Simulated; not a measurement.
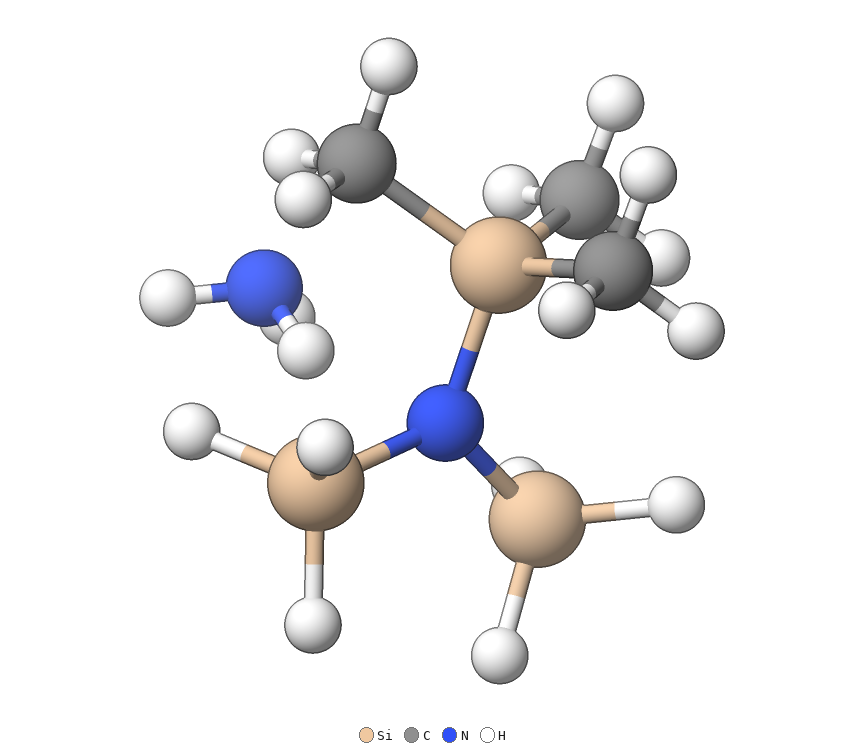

Computed geometry: PBE0-D4/def2-TZVP optimisation. Method: RKS PBE0-D4/def2-TZVPP.

Predict the main results.

The species is C3H18N2Si3.
- HOMO energy (Kohn–Sham orbital): −7.37 eV
- LUMO energy (Kohn–Sham orbital): 0.04 eV
- HOMO–LUMO gap: 7.41 eV
- dispersion correction: −67.0 kJ/mol

Timing: the PBE0-D4/def2-TZVPP run behind this (26 atoms in its input) took 4.7 s of wall time on one NVIDIA H100 GPU, with 4 threads of AMD EPYC 7R13. The host and GPU were shared with other jobs. The program was a development build.
